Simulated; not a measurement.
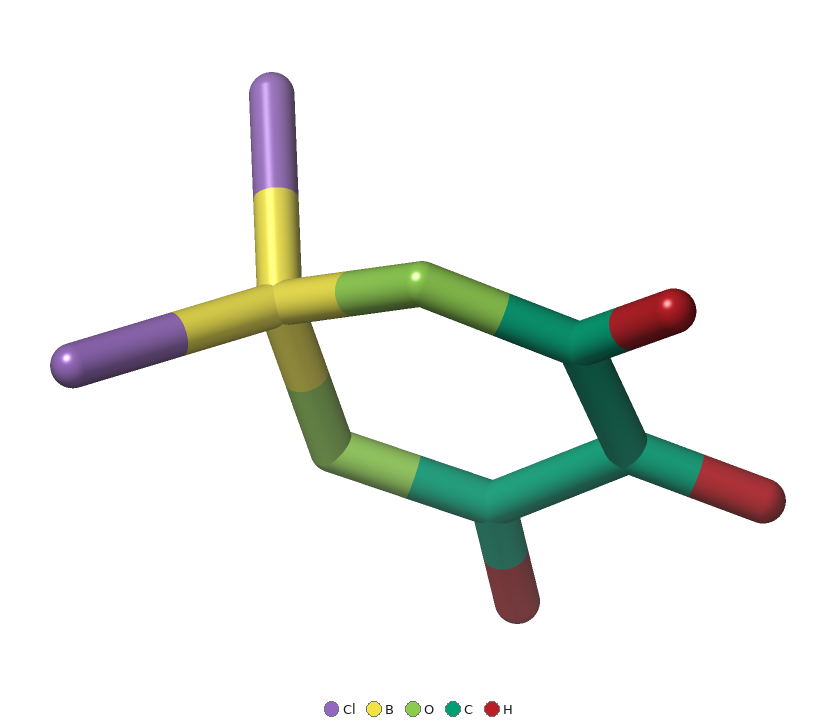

The structure as it stands in the input.

Input file:

```yaml
crystal:
  periodic: [false, false, false]
  atoms:
    - {symbol: Cl, position_ang: [-1.002715, -1.572481, 1.963815]}
    - {symbol: B, position_ang: [0.425080, -0.751844, 1.181612]}
    - {symbol: Cl, position_ang: [2.008102, -1.027660, 2.006463]}
    - {symbol: O, position_ang: [0.147285, 0.726406, 1.159785]}
    - {symbol: C, position_ang: [-0.314761, 1.302857, 0.123363]}
    - {symbol: C, position_ang: [-0.457205, 0.680349, -1.102631]}
    - {symbol: C, position_ang: [0.048559, -0.601560, -1.211023]}
    - {symbol: O, position_ang: [0.526159, -1.258576, -0.231126]}
    - {symbol: H, position_ang: [-0.566145, 2.353700, 0.260592]}
    - {symbol: H, position_ang: [-0.845306, 1.207070, -1.959996]}
    - {symbol: H, position_ang: [0.096247, -1.115261, -2.170255]}
basis:
  gaussian: {orbitals: def2-SVP}
hamiltonian: {xc: {name: BLYP}, dispersion: d4}
md: {timestep: 0.5 fs, n_steps: 50, ensemble: nvt_nose_hoover, temperature: 500, initial_velocities: maxwell_boltzmann, seed: 792}
```

It was started with:

```sh
dft run in.yaml --threads 4 --pin off --events-out ev --progress --plain --max-ram 11315MiB
```

What the program printed (its end):

```
mean field -32962.32083941 eV, -1211.3429481848 hartree, gradient 1.0e-5 eV, S^2 0.000000; 0 other end points of the search recorded, 0 dependent functions left out
the calculation of the forces begins
reference -32962.32118519 eV, -1211.3429608919 hartree; 38, 38 occupied and 97, 97 virtual orbitals, 1478 factors
1478 factors; their error is unknown
mean field -32962.32083941 eV, -1211.3429481848 hartree, gradient 1.4e-5 eV, S^2 0.000000; 1 other end points of the search recorded, 0 dependent functions left out
the calculation of the forces begins
reference -32962.32118519 eV, -1211.3429608919 hartree; 38, 38 occupied and 97, 97 virtual orbitals, 1478 factors
md step    50: t =    25.00 fs  T =   275.3 K  F+E_penalty+E_count = -32963.13088381 eV  E_kin = 0.320316 eV  conserved = -32962.81854877 eV  (33 SCF iters, 3 dispersion substeps)
Total energy: -32963.13122959 eV, -1211.3727294747 hartree
Atom 0 at    -1.029830    -1.650511     2.009009 Å, force     0.516383     0.464319    -0.400404 eV/Å
Atom 1 at     0.435731    -0.801320     1.180727 Å, force    -0.753797     0.503541     0.119486 eV/Å
Atom 2 at     2.012078    -0.996028     2.005574 Å, force     0.444416    -0.075673     0.238656 eV/Å
Atom 3 at     0.124189     0.775823     1.142400 Å, force     0.439765    -1.163570     0.852807 eV/Å
Atom 4 at    -0.238754     1.402740     0.091338 Å, force     0.018352    -1.222148    -0.492195 eV/Å
Atom 5 at    -0.392733     0.766807    -1.153949 Å, force    -0.816467    -0.735334    -1.086797 eV/Å
Atom 6 at    -0.019957    -0.622550    -1.211151 Å, force     0.612865    -0.022384    -1.769034 eV/Å
Atom 7 at     0.539082    -1.301071    -0.240788 Å, force    -0.855381     0.686270    -0.076621 eV/Å
Atom 8 at    -0.406089     2.447297     0.254374 Å, force    -0.291439     1.318157    -0.057334 eV/Å
Atom 9 at    -0.896819     1.322008    -2.035442 Å, force     0.975000    -0.966956     1.190904 eV/Å
Atom 10 at    -0.008771    -1.241591    -2.213320 Å, force    -0.289697     1.213779     1.480533 eV/Å
Dipole moment:    -0.256783     0.657894    -0.992233 e Å
```

Self-consistency was reached.

Cost: the run behind this (11 atoms in its input) took 1.8 min of wall time on 4 threads of Arm Neoverse V1. The host was shared, so the time is rough. The program was a development build.
